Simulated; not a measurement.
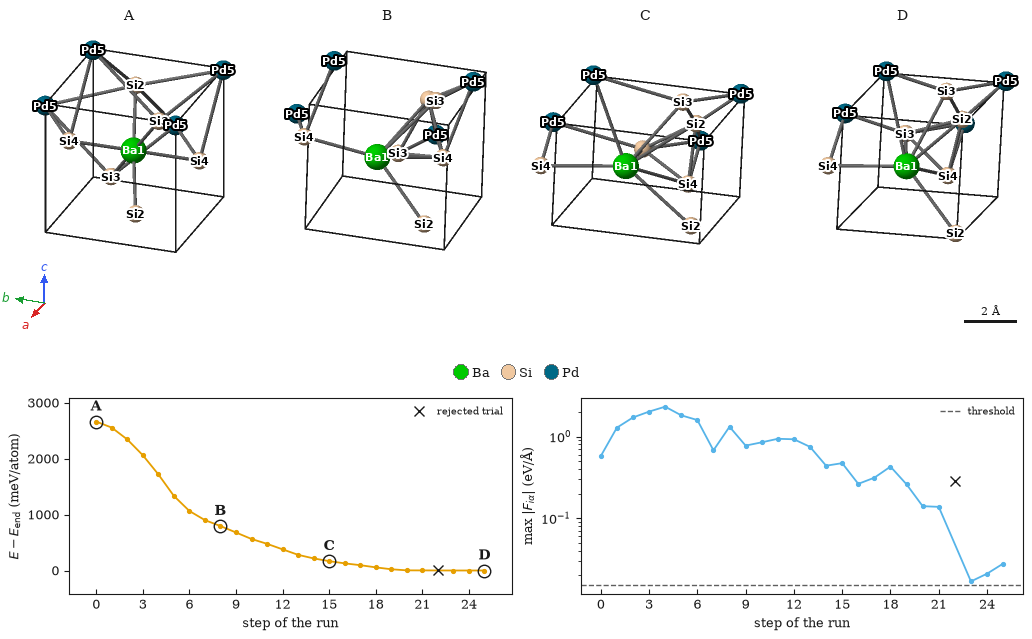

Frames of a relaxation of a crystal of BaSi₃Pd (built on the cubic perovskite type) (coarse preliminary run), marked on the history of the run. Style: ball-and-stick. Shown: the cell of the calculation, reduced to other axes, from a free direction. Lengths and directions refer to the drawn axes.

All numbers below come from DFT r2SCAN, scalar-relativistic, plane waves, PAW. (plane-wave cutoff 500 eV; k-point mesh 4 × 4 × 4; occupations gaussian; smearing width 0.1 eV; no spin polarisation; cell and atoms relaxed; force threshold 0.015 eV/Å; at most 120 steps)

### Describe the path.

The run was cut off at its time limit before the relaxation converged, so the last structure is only a point on the way. The energy falls by 2663 meV per atom in 24 accepted moves (25 points after the start). Largest force component: 0.58 eV/Å at the start, 0.028 eV/Å at the end. The pressure goes from −0.44 to −0.05 GPa. The line search rejected the trial step at point 22 of the run. The atom that moves furthest relative to the cell is Si3 (1.72 Å along [−1 0 3]). Largest moves by element: Si 1.72 Å, Ba 1.16 Å, Pd 0.36 Å. The drawn cell changes as follows: a 5.244 → 4.254 Å (−18.9 %), b 5.461 → 4.987 Å (−8.7 %), c 5.515 → 5.004 Å (−9.3 %), α 91.7° → 98.7°, β 90.1° → 87.6°, γ 92.0° → 89.5°; the volume changes by −33.5 %. Some distances before and after: Si2–Si4 6.389 → 2.943 Å, Ba1–Si3 6.052 → 3.298 Å, Ba1–Si2 5.992 → 3.311 Å, Ba1–Si4 5.982 → 3.354 Å. New bonds form, among them: Ba1–Pd5 (4.70 → 3.55 Å), Ba1–Pd5 (4.81 → 3.50 Å), Ba1–Si2 (5.99 → 3.31 Å), Ba1–Si3 (6.04 → 3.30 Å). Bond angles that change, for instance: Si3–Ba1–Si3 176.3° → 76.7°, Ba1–Si3–Ba1 176.3° → 76.7°, Si4–Ba1–Si4 179.7° → 99.9°. The space group stays P1 (No. 1). From step 0 to 8: Si3 moves most (1.35 Å), volume −3.6 %, energy −1868 meV per atom. From step 8 to 15: Si4 moves most (0.96 Å), volume −23.9 %, energy −628 meV per atom. From step 15 to 25: Si4 moves most (0.43 Å), volume −9.4 %, energy −167 meV per atom.

The r2SCAN cell relaxation behind this (5 atoms in its input) was stopped at its time limit after 17 min of wall time on one thread of Arm Neoverse V1, with a peak memory of 0.69 GiB. The command was `dft run input.yaml --threads 1 --pin off --max-ram 2560MiB --backend cpu --events-out ev --progress --plain --runs-dir out`. The host was shared with other jobs. The program was a development build.
